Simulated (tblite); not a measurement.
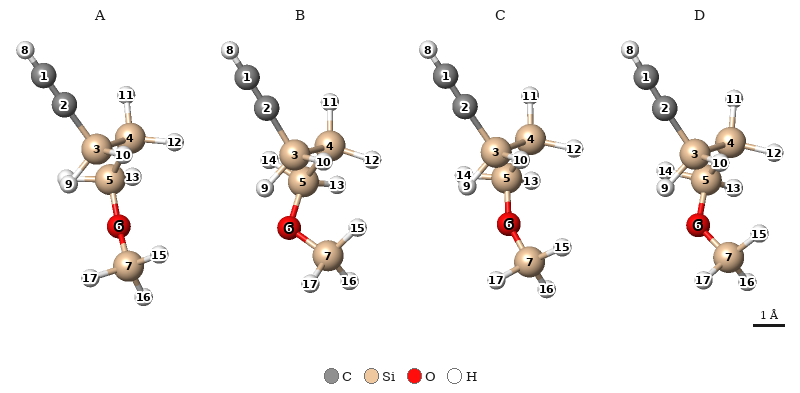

4 geometries from one relaxation of C2H10OSi4, in shuffled order. Style: ball-and-stick. Shown from a free direction.

Level of theory: tblite 0.8.0, GFN2-xTB geometry optimisation, gas phase. 

Q: Order the frames from highest to lowest energy.

A: B, D, C, A. They are steps 0, 13, 28, 80, at +20.5 kcal/mol, +2.91 kcal/mol, +0.63 kcal/mol relative to the last. After 80 geometry steps the energy has fallen by 20.5 kcal/mol. The largest move after the best rigid fit is that of O6, 1.00 Å. By element the largest moves are O 1.00 Å, H 0.95 Å, Si 0.34 Å, C 0.22 Å. Near-neighbour distances that change, for instance: Si5–Si7 2.871 → 3.206 Å, Si3–Si4 2.208 → 2.328 Å, O6–Si7 1.707 → 1.612 Å, Si5–O6 1.705 → 1.630 Å. Bond angles that change, for instance: Si5–O6–Si7 114.6° → 163.1°, Si4–Si5–H13 104.6° → 118.5°, O6–Si5–H13 112.8° → 103.2°. Among other motions, groups turn about Si5–O6 by about 80°, O6–Si7 by about 70°, Si4–Si5 by about 20°. The run took 0.81 s on 1 thread of Arm Neoverse V1 (shared host).
